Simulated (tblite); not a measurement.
# Geometry relaxation, with input and output: Si3H6SO2F2

The run: geometry relaxation of Si3H6SO2F2, SMILES O[Si@H]([SiH3])S[Si](O)(F)F. Method and program: GFN2-xTB geometry optimisation, gas phase (tblite 0.8.0).

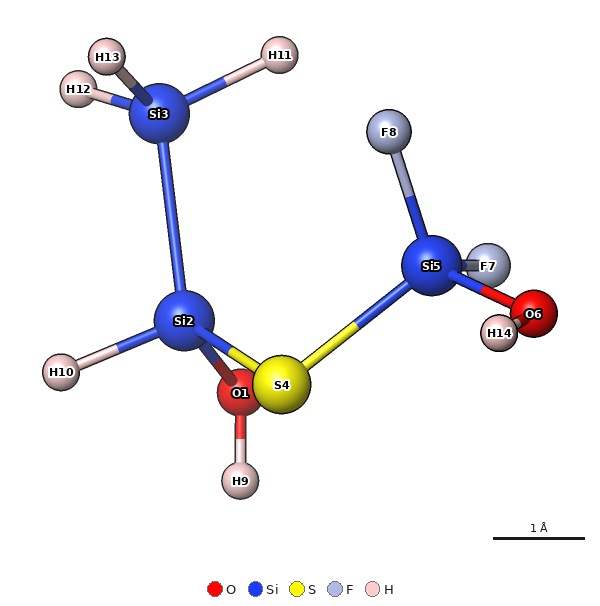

*The input geometry (ball-and-stick view, seen at a tilt; atoms are numbered from 1 in the order of the input).*

Bond lengths as drawn: F–Si 1.58 to 1.60 Å, H–O 0.97 Å, H–Si 1.48 to 1.49 Å, O–Si 1.66 to 1.67 Å, Si–Si 2.32 Å and S–Si 2.11 to 2.12 Å.

Input:
```
{"job": {"xc": "GFN2-xTB", "basis": "xTB", "kind": "relax"}, "charge": 0, "multiplicity": 1}
O      0.580500    -2.119100     1.048600
Si     1.007400    -0.983200    -0.093600
Si     1.848900     0.967800     0.837900
S     -0.578700    -0.896600    -1.502100
Si    -1.810500     0.448500    -0.433100
O     -3.259500     0.487200    -1.236400
F     -2.031800    -0.001400     1.065200
F     -1.152800     1.910400    -0.507500
H      0.364600    -3.001900     0.705700
H      2.125100    -1.613500    -0.827300
H      0.805400     1.629700     1.677800
H      3.034800     0.700200     1.677200
H      2.227900     1.916600    -0.236900
H     -3.162200     0.554700    -2.197600
```

The first line tells a small driver script what to run in tblite; the rest is the geometry in Å.

Launch command:
```bash
OMP_NUM_THREADS=1 python <driver script> task.json out
```

What the program printed:
```
step      E/eV     max force
  0    -798.49112    2.015
  1    -798.62746    1.057
  2    -798.67968    0.558
  3    -798.70811    0.465
  4    -798.74805    0.675
  5    -798.77371    0.577
  6    -798.80113    0.455
  7    -798.81469    0.245
  8    -798.82277    0.316
  9    -798.82993    0.338
 10    -798.83925    0.294
 11    -798.84701    0.259
 12    -798.85258    0.168
 13    -798.85656    0.175
 14    -798.85963    0.143
 15    -798.86267    0.137
 16    -798.86546    0.127
 17    -798.86777    0.132
 18    -798.86995    0.144
 19    -798.87212    0.124
 20    -798.87417    0.121
 21    -798.87614    0.124
 22    -798.87778    0.108
 23    -798.87910    0.115
 24    -798.88032    0.098
 25    -798.88185    0.112
 26    -798.88331    0.114
 27    -798.88438    0.079
 28    -798.88495    0.057
 29    -798.88538    0.059
 30    -798.88600    0.086
 31    -798.88685    0.099
 32    -798.88756    0.073
 33    -798.88789    0.034
 34    -798.88789    0.034
 35    -798.88799    0.029
 36    -798.88831    0.045
 37    -798.88844    0.044
 38    -798.88875    0.031
 39    -798.88888    0.025
 40    -798.88896    0.023
 41    -798.88904    0.028
 42    -798.88919    0.032
 43    -798.88935    0.035
 44    -798.88946    0.025
 45    -798.88952    0.017
 46    -798.88958    0.023
 47    -798.88967    0.028
 48    -798.88982    0.037
 49    -798.89001    0.037
 50    -798.89016    0.024
 51    -798.89026    0.023
 52    -798.89036    0.030
 53    -798.89049    0.044
 54    -798.89068    0.048
 55    -798.89087    0.041
 56    -798.89106    0.041
 57    -798.89124    0.057
 58    -798.89145    0.068
 59    -798.89170    0.065
 60    -798.89195    0.044
 61    -798.89216    0.033
 62    -798.89234    0.036
 63    -798.89255    0.051
 64    -798.89282    0.056
 65    -798.89309    0.043
 66    -798.89333    0.045
 67    -798.89357    0.053
 68    -798.89390    0.057
 69    -798.89435    0.056
 70    -798.89483    0.048
 71    -798.89514    0.026
 72    -798.89526    0.028
 73    -798.89538    0.035
 74    -798.89561    0.042
 75    -798.89597    0.058
 76    -798.89637    0.083
 77    -798.89678    0.049
 78    -798.89708    0.050
 79    -798.89734    0.046
 80    -798.89767    0.052
 81    -798.89812    0.064
 82    -798.89853    0.068
 83    -798.89887    0.062
 84    -798.89913    0.045
 85    -798.89917    0.071
 86    -798.89947    0.041
 87    -798.89960    0.023
 88    -798.89978    0.029
 89    -798.89989    0.028
 90    -798.90005    0.030
 91    -798.90017    0.029
 92    -798.90033    0.030
 93    -798.90052    0.035
 94    -798.90071    0.034
 95    -798.90083    0.024
 96    -798.90091    0.028
 97    -798.90103    0.037
 98    -798.90126    0.053
 99    -798.90167    0.059
100    -798.90221    0.059
101    -798.90261    0.045
102    -798.90285    0.049
103    -798.90303    0.044
104    -798.90325    0.042
105    -798.90377    0.050
106    -798.90474    0.078
107    -798.90582    0.121
108    -798.90655    0.079
109    -798.90716    0.067
110    -798.90747    0.053
111    -798.90774    0.056
112    -798.90828    0.048
113    -798.90886    0.049
114    -798.90932    0.050
115    -798.90934    0.094
116    -798.90988    0.048
117    -798.91017    0.045
118    -798.91111    0.058
119    -798.91137    0.034
120    -798.91154    0.039
121    -798.91164    0.028
122    -798.91176    0.031
123    -798.91187    0.032
124    -798.91200    0.028
125    -798.91209    0.020
126    -798.91215    0.021
127    -798.91221    0.018
128    -798.91227    0.020
129    -798.91234    0.020
130    -798.91242    0.024
131    -798.91249    0.021
132    -798.91254    0.017
133    -798.91259    0.015
134    -798.91263    0.016
135    -798.91266    0.014
136    -798.91268    0.009
137    -798.91270    0.012
138    -798.91272    0.016
139    -798.91273    0.013
140    -798.91275    0.008
141    -798.91276    0.008
142    -798.91277    0.010
143    -798.91278    0.011
144    -798.91279    0.009
145    -798.91279    0.008
146    -798.91280    0.008
147    -798.91281    0.010
148    -798.91283    0.013
149    -798.91285    0.014
150    -798.91287    0.013
151    -798.91289    0.011
152    -798.91291    0.012
153    -798.91293    0.014
154    -798.91296    0.018
155    -798.91301    0.022
156    -798.91308    0.030
157    -798.91315    0.035
158    -798.91323    0.036
159    -798.91330    0.053
160    -798.91339    0.021
161    -798.91346    0.017
162    -798.91354    0.031
163    -798.91359    0.018
164    -798.91363    0.040
165    -798.91368    0.016
166    -798.91373    0.024
167    -798.91382    0.030
168    -798.91386    0.021
169    -798.91388    0.027
170    -798.91390    0.010
171    -798.91390    0.007
172    -798.91391    0.006
173    -798.91391    0.004
174    -798.91392    0.004
```

Trajectory as extended XYZ (Å, eV, eV/Å), 8 of the 12 frames kept, from step=0 to step=174:
```
14
Properties=species:S:1:pos:R:3:forces:R:3 step=0 energy=-798.49112
O     0.5805   -2.1191    1.0486    0.0890   0.2210  -0.9750
Si    1.0074   -0.9832   -0.0936    1.2790  -0.8280   1.3180
Si    1.8489    0.9678    0.8379   -0.4710   0.2330   0.2450
S    -0.5787   -0.8966   -1.5021   -0.5150   0.1920  -0.3700
Si   -1.8105    0.4485   -0.4331   -1.1830  -0.2530  -1.5600
O    -3.2595    0.4872   -1.2364    1.4550   0.1430   0.3650
F    -2.0318   -0.0014    1.0652   -0.0960   0.3160   0.0430
F    -1.1528    1.9104   -0.5075   -0.1350  -0.2300   0.3580
H     0.3646   -3.0019    0.7057    0.0600   0.5560   0.3910
H     2.1251   -1.6135   -0.8273   -0.3460   0.0040  -0.2160
H     0.8054    1.6297    1.6778    0.4010  -0.1300  -0.2010
H     3.0348    0.7002    1.6772   -0.2190   0.0230  -0.1810
H     2.2279    1.9166   -0.2369   -0.0400  -0.1960   0.2290
H    -3.1622    0.5547   -2.1976   -0.2790  -0.0500   0.5550
14
Properties=species:S:1:pos:R:3:forces:R:3 step=31 energy=-798.88685
O     0.7479   -1.9866    1.0623    0.0180   0.0490  -0.0040
Si    1.2095   -1.0254   -0.1569   -0.0170  -0.0130  -0.0030
Si    1.8292    0.9420    0.8763   -0.0390   0.0030   0.0100
S    -0.5013   -0.8903   -1.5515    0.0520  -0.0540  -0.0650
Si   -1.7943    0.4169   -0.5663   -0.0200   0.0110   0.0060
O    -3.2347    0.5620   -1.2437   -0.0380  -0.0190   0.0120
F    -2.0796    0.0234    0.9476   -0.0220  -0.0110   0.0560
F    -1.1326    1.8629   -0.3946    0.0390   0.0490   0.0100
H     0.2526   -2.7972    0.9633   -0.0200  -0.0220  -0.0090
H     2.0834   -1.7574   -1.0768   -0.0180  -0.0020   0.0170
H     0.7825    1.5067    1.7308    0.0180  -0.0030  -0.0060
H     3.0080    0.6900    1.7085    0.0280  -0.0250   0.0070
H     2.2033    1.9309   -0.1371    0.0020   0.0430  -0.0090
H    -3.3747    0.5216   -2.1839    0.0180  -0.0070  -0.0220
14
Properties=species:S:1:pos:R:3:forces:R:3 step=47 energy=-798.88967
O     0.7289   -1.9604    1.0616   -0.0130  -0.0110   0.0080
Si    1.2039   -1.0172   -0.1655   -0.0170   0.0160  -0.0090
Si    1.8303    0.9465    0.8713   -0.0010   0.0180   0.0150
S    -0.4975   -0.8871   -1.5688   -0.0180   0.0120   0.0100
Si   -1.7933    0.4091   -0.5619    0.0050  -0.0120  -0.0100
O    -3.2354    0.5424   -1.2419    0.0280   0.0020   0.0040
F    -2.0863    0.0189    0.9531    0.0100  -0.0010  -0.0160
F    -1.1206    1.8528   -0.3904   -0.0180  -0.0140   0.0050
H     0.2446   -2.7788    0.9641   -0.0040   0.0120   0.0050
H     2.0735   -1.7702   -1.0700    0.0100  -0.0050  -0.0020
H     0.7972    1.5066    1.7452    0.0100  -0.0160  -0.0010
H     3.0145    0.6629    1.6889    0.0110   0.0030  -0.0090
H     2.1962    1.9608   -0.1221    0.0030  -0.0030   0.0010
H    -3.3567    0.5131   -2.1859   -0.0050  -0.0010  -0.0020
14
Properties=species:S:1:pos:R:3:forces:R:3 step=79 energy=-798.89734
O     0.5790   -1.8224    1.0896    0.0040   0.0060  -0.0450
Si    1.2016   -0.9845   -0.1484    0.0000  -0.0280   0.0000
Si    1.9181    0.9598    0.8660    0.0290  -0.0130  -0.0090
S    -0.3968   -0.7747   -1.6586   -0.0290   0.0050   0.0100
Si   -1.7944    0.3546   -0.5894    0.0030   0.0130   0.0080
O    -3.2176    0.5032   -1.3041    0.0010  -0.0110   0.0120
F    -2.1113   -0.2116    0.8661   -0.0090  -0.0110  -0.0280
F    -1.2061    1.7984   -0.2305   -0.0010   0.0000   0.0050
H    -0.0239   -2.5587    1.0044   -0.0020  -0.0140   0.0120
H     2.0552   -1.8452   -0.9723   -0.0210   0.0220   0.0320
H     1.0278    1.4012    1.9396   -0.0240   0.0170   0.0020
H     3.2320    0.6816    1.4567    0.0150   0.0080  -0.0030
H     2.0783    2.0536   -0.0954   -0.0080   0.0040  -0.0060
H    -3.3427    0.4441   -2.2460    0.0420   0.0020   0.0090
14
Properties=species:S:1:pos:R:3:forces:R:3 step=94 energy=-798.90071
O     0.5035   -1.7823    1.0969    0.0090  -0.0110   0.0160
Si    1.1995   -0.9848   -0.1257   -0.0190   0.0280   0.0030
Si    1.9621    0.9629    0.8501   -0.0160   0.0170   0.0040
S    -0.3487   -0.6975   -1.6737   -0.0060  -0.0050   0.0090
Si   -1.7973    0.3331   -0.5738   -0.0050  -0.0030  -0.0050
O    -3.1925    0.4806   -1.3420   -0.0050   0.0100   0.0050
F    -2.1513   -0.3372    0.8284   -0.0060  -0.0130  -0.0200
F    -1.2714    1.7669   -0.1008    0.0090  -0.0050   0.0070
H    -0.1515   -2.4731    1.0131    0.0100   0.0050   0.0000
H     2.0320   -1.8887   -0.9174    0.0140  -0.0150  -0.0060
H     1.1389    1.3707    1.9911    0.0110  -0.0030  -0.0020
H     3.3310    0.7330    1.3245    0.0050  -0.0100   0.0080
H     2.0030    2.0765   -0.1019   -0.0020  -0.0040  -0.0160
H    -3.2579    0.4395   -2.2910    0.0010   0.0080  -0.0030
14
Properties=species:S:1:pos:R:3:forces:R:3 step=126 energy=-798.91215
O     0.4221   -1.6552    1.1881    0.0020   0.0020  -0.0020
Si    1.1820   -0.9613   -0.0592   -0.0010   0.0130  -0.0070
Si    2.0308    1.0135    0.7815    0.0010   0.0030   0.0020
S    -0.3025   -0.6646   -1.6704   -0.0060   0.0090   0.0080
Si   -1.8492    0.2048   -0.5651    0.0120  -0.0040   0.0020
O    -3.1037    0.6647   -1.4437    0.0080  -0.0060   0.0050
F    -2.4079   -0.7691    0.5716    0.0030  -0.0030   0.0010
F    -1.3514    1.4410    0.3147   -0.0060  -0.0060  -0.0060
H    -0.2725   -2.3087    1.1236    0.0000   0.0090   0.0110
H     1.9938   -1.9484   -0.7686    0.0010  -0.0150  -0.0140
H     1.4016    1.3995    2.0457    0.0040   0.0050  -0.0060
H     3.4673    0.8287    1.0217   -0.0080  -0.0090   0.0070
H     1.8849    2.1228   -0.1669   -0.0100  -0.0050   0.0050
H    -3.0960    0.6318   -2.3951    0.0000   0.0060  -0.0070
14
Properties=species:S:1:pos:R:3:forces:R:3 step=142 energy=-798.91277
O     0.4187   -1.6306    1.1930    0.0010   0.0010   0.0010
Si    1.1842   -0.9593   -0.0630    0.0010  -0.0020   0.0030
Si    2.0388    1.0126    0.7787   -0.0040   0.0000  -0.0030
S    -0.2938   -0.6503   -1.6769   -0.0040   0.0060  -0.0020
Si   -1.8496    0.1938   -0.5666    0.0070  -0.0030  -0.0060
O    -3.1004    0.6579   -1.4478   -0.0030  -0.0040   0.0050
F    -2.4056   -0.8022    0.5525   -0.0040  -0.0010   0.0000
F    -1.3670    1.4195    0.3354   -0.0010   0.0000  -0.0010
H    -0.2910   -2.2687    1.1440   -0.0020   0.0000   0.0000
H     1.9774   -1.9648   -0.7690    0.0040  -0.0010   0.0010
H     1.4227    1.3910    2.0515   -0.0010   0.0020   0.0010
H     3.4770    0.8287    1.0057    0.0010  -0.0010   0.0000
H     1.8708    2.1269   -0.1599    0.0050  -0.0010   0.0000
H    -3.0829    0.6452   -2.3997    0.0000   0.0030   0.0010
14
Properties=species:S:1:pos:R:3:forces:R:3 step=174 energy=-798.91392
O     0.4312   -1.6310    1.1913   -0.0010   0.0010  -0.0030
Si    1.1889   -0.9576   -0.0684    0.0000  -0.0020  -0.0010
Si    2.0381    1.0184    0.7688   -0.0020   0.0000  -0.0030
S    -0.2921   -0.6567   -1.6823   -0.0010   0.0010   0.0020
Si   -1.8593    0.1572   -0.5665    0.0010  -0.0010   0.0000
O    -3.1408    0.5671   -1.4303   -0.0010   0.0000   0.0030
F    -2.4051   -0.8350    0.5572   -0.0010   0.0000   0.0010
F    -1.3757    1.3965    0.3211    0.0010  -0.0020   0.0020
H    -0.2671   -2.2820    1.1461    0.0000   0.0040  -0.0010
H     1.9881   -1.9595   -0.7733    0.0010   0.0020   0.0010
H     1.3523    1.4637    1.9831   -0.0010  -0.0010   0.0000
H     3.4526    0.8044    1.0956    0.0020  -0.0010   0.0030
H     1.9669    2.1029   -0.2164    0.0000  -0.0010  -0.0010
H    -3.0786    0.8112   -2.3482    0.0000  -0.0010  -0.0040
```

Key numbers:

- outcome: converged
- total energy: −798.9139 eV
- hardware: 1 CPU thread, shared host
- wall time: 1.6 s
- peak memory: 0.19 GiB

Hardware: one thread of Arm Neoverse V1. The machine was shared with other jobs.
